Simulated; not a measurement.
C2H7AlS···CH4

The calculation's input:

```
crystal:
  periodic: [false, false, false]
  atoms:
    - {symbol: Al, position_ang: [-0.157228, -0.961299, -0.203934]}
    - {symbol: C, position_ang: [0.906012, 1.814537, 0.923494]}
    - {symbol: C, position_ang: [0.961093, -0.602759, -1.758022]}
    - {symbol: C, position_ang: [-2.018482, -0.413201, 0.005349]}
    - {symbol: H, position_ang: [1.128965, 0.869856, 1.425693]}
    - {symbol: S, position_ang: [0.722546, -2.277669, 1.326356]}
    - {symbol: H, position_ang: [-0.090919, 1.794188, 0.478459]}
    - {symbol: H, position_ang: [0.935573, 2.612578, 1.664993]}
    - {symbol: H, position_ang: [1.649050, 2.001702, 0.149726]}
    - {symbol: H, position_ang: [0.780828, -1.351023, -2.537627]}
    - {symbol: H, position_ang: [0.747334, 0.375512, -2.197488]}
    - {symbol: H, position_ang: [2.026119, -0.642304, -1.515450]}
    - {symbol: H, position_ang: [-2.282049, 0.414975, -0.658321]}
    - {symbol: H, position_ang: [-2.240829, -0.108278, 1.031847]}
    - {symbol: H, position_ang: [-2.689650, -1.245741, -0.231690]}
    - {symbol: H, position_ang: [-0.378262, -2.280874, 2.096617]}
basis:
  gaussian: {orbitals: def2-TZVPP}
hamiltonian: {xc: pbe0, dispersion: d4}
output: {orbitals: {seedname: orbitals}}
```

Run with:

```sh
dft run in.yaml --threads 8 --pin off --events-out ev --progress --plain --max-ram 19148MiB
```

The product side of a reaction path; geometry: PBE0-D4/def2-TZVP.

Theory: RKS PBE0-D4/def2-TZVPP.

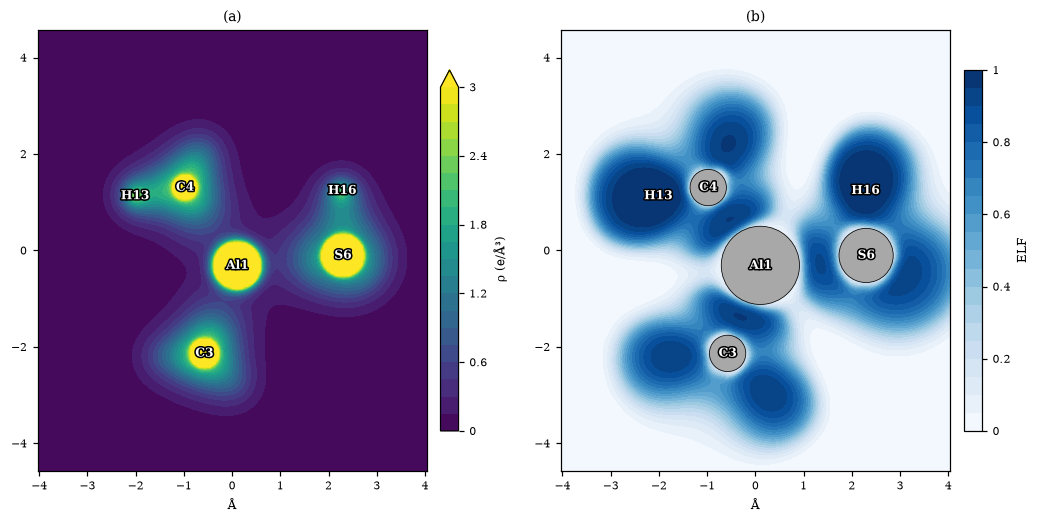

Figure 1. (a) total electron density; (b) electron localisation function on the plane of atoms C3, Al1 and S6. Grey discs cover the atomic cores in the ELF map.

Describe what can be read from this map.

Answer.
- Atoms in the plane: Al, C, S and H.
- C–Al (1.95 Å): the density is about 0.73 e/Å³ at the midpoint; the ELF peaks at about 0.95 between the atoms; a shared but strongly polarised pair.
- Al–S (2.20 Å): the density is about 0.66 e/Å³ at the midpoint; the ELF peaks at about 0.90 in the valence shell of S, 1.0 Å from its nucleus, and is about 0.90 at the midpoint.
- C–H (1.09 Å): ρ at the midpoint is about 1.9 e/Å³; the ELF climbs to about 1 towards the hydrogen, as it does in any bond to H; a covalent bond by its length.
- S–H (1.34 Å): ρ is about 1.5 e/Å³ halfway; the ELF climbs to about 1 towards the hydrogen.
- The ELF also peaks beside S6, away from the bonds: lone-pair regions.

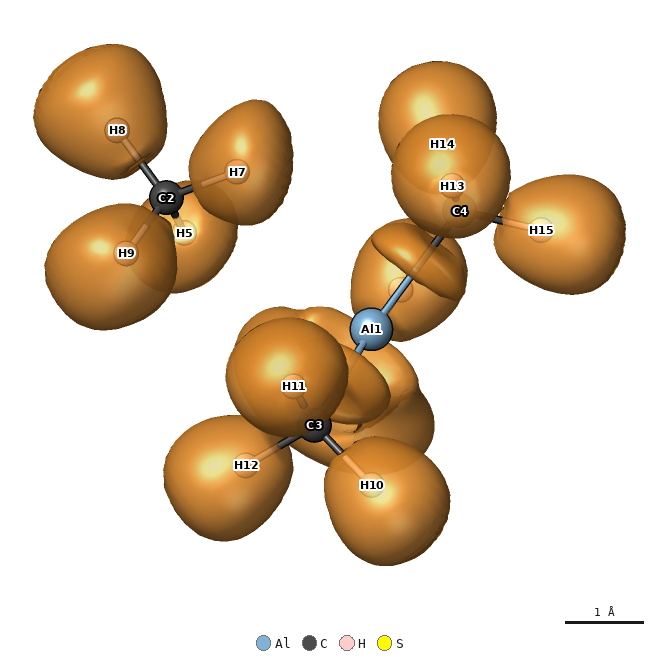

Figure 2. Isosurface of the electron localisation function at 0.85 (orange), seen at a tilt. Only the valence region is drawn (cores and ρ < 0.01 e/Å³ removed).

What do the ELF domains correspond to?

Answer. The ELF exceeds this value in two regions between bonded Al–C atoms (shared pairs), eleven regions around hydrogen nuclei and one region on S in which the atom's valence shell and bonds are merged.


C2···Al1 (3.18 Å): the ELF is about 0.05 at the midpoint.

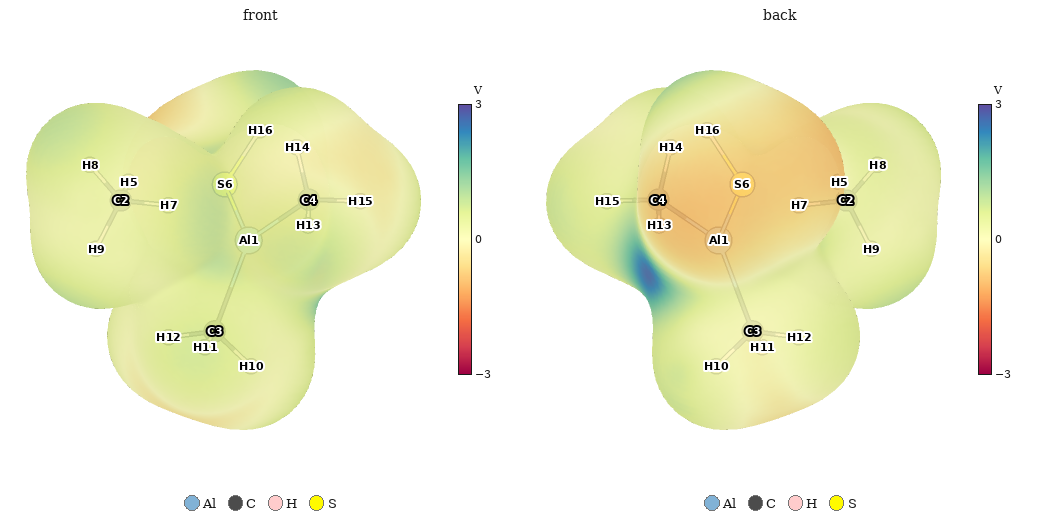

Figure 3. The electrostatic potential painted on the density surface at 0.002 e/bohr³, seen from the front and from behind; the colour scale runs from red (negative) to blue (positive).

Where is the surface potential most negative and most positive?

Answer. The most negative region (about −0.9 V) lies over S6, the most positive (about +2.4 V) over Al1.

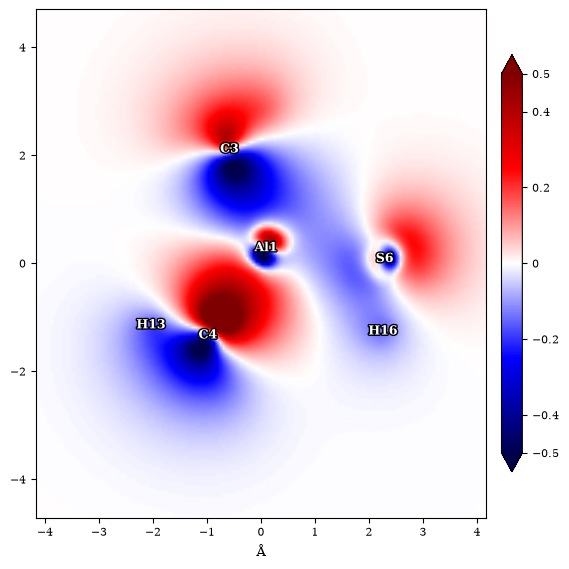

Figure 4. The HOMO−1 on the plane of atoms Al1, S6 and H16 (values in Å⁻³ᐟ²; the overall sign is arbitrary).

What is the character of this orbital?

Answer. Its weight (Hirshfeld) is mainly on C4 (about 35 %), C3 (about 20 %), Al1 (about 20 %) and S6 (about 10 %). Its energy is −7.87 eV.

Timing: the PBE0-D4/def2-TZVPP run behind this (16 atoms in its input) took 3.1 s of wall time on 8 threads of Arm Neoverse V1. The host was shared, so the time is rough. The program was a development build.
